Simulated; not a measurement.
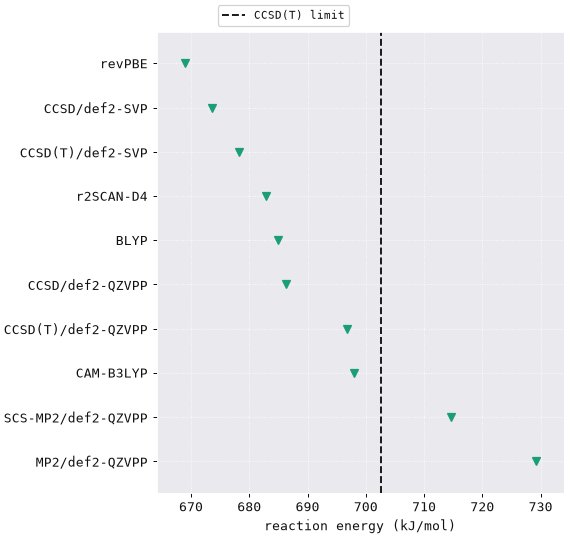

Electronic reaction energy of BCl₂F (FB(Cl)Cl) → BCl₂ (Cl[B]Cl) [doublet] + F ([F]) [doublet] (SMILES in brackets) at several levels (functionals in def2-TZVPP unless a basis is named), isolated molecules at PBE0-D4 triple-zeta geometries, minima by their frequencies, no zero-point or thermal terms. The line is frozen-core CCSD(T) at the basis limit (scheme: direct). No dispersion term is added to revPBE, BLYP and CAM-B3LYP. The distance of CCSD/def2-SVP, CCSD(T)/def2-SVP, CCSD/def2-QZVPP, CCSD(T)/def2-QZVPP, SCS-MP2/def2-QZVPP and MP2/def2-QZVPP to the limit includes basis error. The limit lies 14.4 kJ/mol from CCSD(T)/def2-TZVPP, so the line itself is uncertain by a part of that.

Q: Which level comes closest to the line (CCSD(T) limit), and which misses most?

A: Closest CAM-B3LYP (698.0 kJ/mol), against 702.6 kJ/mol; farthest revPBE (668.9 kJ/mol).

Q: What do zero-point energy and temperature add?

A: Zero-point change −12.4 kJ/mol; at 298.15 K and 1 bar the CCSD(T) limit plus thermal terms gives an enthalpy of reaction of 694.7 and a free energy of 651.9 kJ/mol (harmonic PBE0-D4 modes, ideal gas).
